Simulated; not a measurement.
Consider CClOSi (charge +1).

Input file:

```
crystal:
  periodic: [false, false, false]
  atoms:
    - {symbol: C, position_ang: [1.000045, 0.752528, 0.187940]}
    - {symbol: Cl, position_ang: [-1.881245, -0.528313, 0.480697]}
    - {symbol: O, position_ang: [1.550865, 1.723824, 0.209287]}
    - {symbol: Si, position_ang: [-0.088625, -1.365337, 0.125947]}
basis:
  gaussian: {orbitals: def2-TZVPD}
output: {forces: true, orbitals: {seedname: orbitals}}
total_charge: 1
hamiltonian: {xc: pbe0}
```

Run with:

```sh
dft run input.yaml --threads 1 --pin off --max-ram 2610MiB --events-out events.jsonl --progress --plain --runs-dir runs
```

Geometry: PBE0-D3(BJ)/def2-SVP.

Method: isolated molecule in a Gaussian basis; Kohn-Sham density functional theory, functional PBE0.

Question: What can the converged electron density and electron localisation function tell about the bonding?

Answer: C–O (1.12 Å): the density is about 4.3 e/Å³ at the midpoint; the ELF peaks at about 0.85 between the atoms (a multiple bond).
Si–Cl (2.01 Å): ρ is about 0.98 e/Å³ halfway; the ELF peaks at about 0.85 between the atoms (a shared but strongly polarised pair).

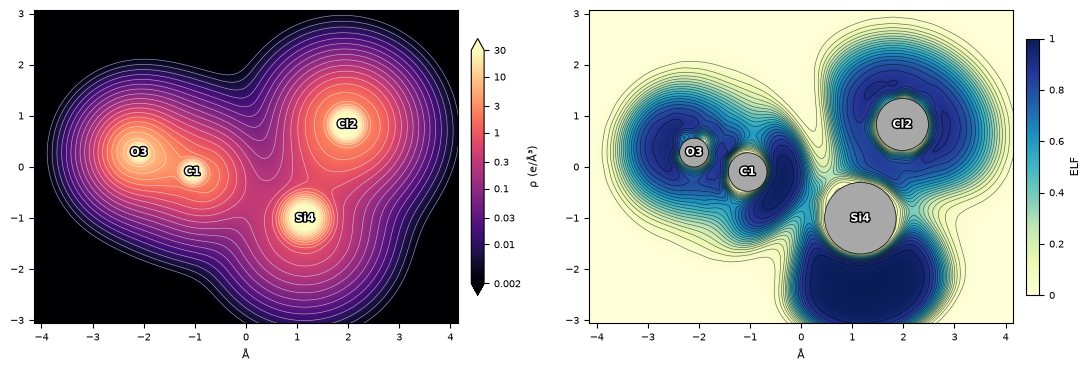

Computed electron density and electron localisation function on the molecular plane, in this order. Grey discs cover the atomic cores in the ELF map. 

The run behind this (4 atoms in its input) needed 4.8 s of wall time on one thread of Arm Neoverse V2. The host was shared, so the time is rough. The program was a development build.
